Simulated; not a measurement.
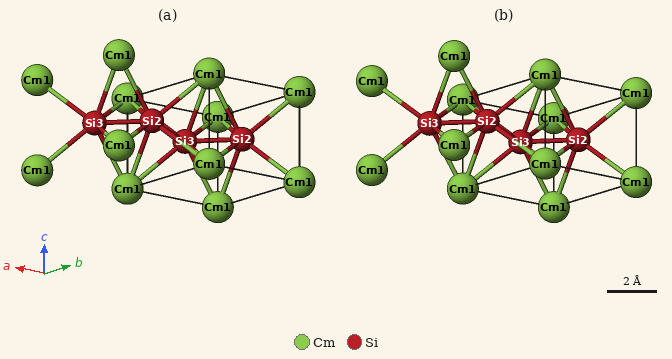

The structure of crystalline CmSi₂ (built on the AlB2 type) before (left) and after (right) a relaxation, at one scale.

The picture is a ball-and-stick view of the cell of the calculation, repeated 2 × 1 × 1 with one cell outlined, seen from a free direction.

Theory: DFT PBE+U, scalar-relativistic, plane waves, PAW. (plane-wave cutoff 420 eV; k-point mesh 8 × 8 × 8; occupations gaussian; smearing width 0.05 eV; U Cm 4.0 eV; collinear spin; cell relaxed at fixed volume; force threshold 0.01 eV/Å; at most 40 steps)

> What changed between the two?

After 4 accepted moves (5 points after the start) the energy has fallen by 0.9 meV per atom. All forces vanish by symmetry, so only the cell relaxes. Pressure: −0.64 GPa at the start and −0.80 GPa at the end. At 1 point the geometry stayed and the basis and grid were re-selected for the new cell (energy shift of less than 0.05 meV per atom at most each time). The atoms keep their places relative to the cell (all moves are under 0.005 Å). The drawn cell changes at constant volume: a = b 4.100 → 4.129 Å (+0.7 %), c 4.125 → 4.066 Å (−1.4 %). Some distances before and after: Si2–Si3 2.367 → 2.384 Å, Cm1–Si2 3.140 → 3.133 Å. The space group stays P6/mmm (No. 191). The run may lie on a higher electronic state than the lowest, so the end point isn't shown to be the ground-state structure. The run took of the order of 110 core-seconds on a shared host.
